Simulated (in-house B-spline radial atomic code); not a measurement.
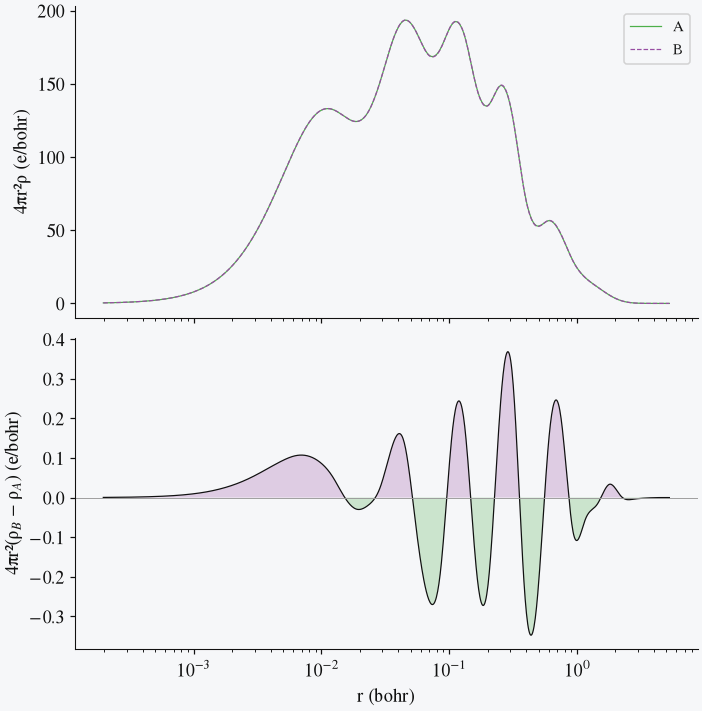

The No⁵⁺ ion in [Rn] 5f11 (high spin) was computed by two methods: LDA (PW92); SCAN. Both runs are non-relativistic, spin-polarised and spherical. Computed with an in-house B-spline radial code.

The plot shows both radial densities and the radial density of run B less that of run A; on the logarithmic r axis, areas aren't charges.

A is LDA (PW92) and B is SCAN.

How do the two densities differ?

B holds 0.10 electrons more than A where the difference is positive (most at r = 0.29 bohr) and as many fewer where it is negative (most at r = 0.44 bohr), out of 97 electrons.

Time and hardware: of two timed runs behind this, the shorter took 0.23 s of wall time and the longer 0.41 s, on one thread (processor not recorded).
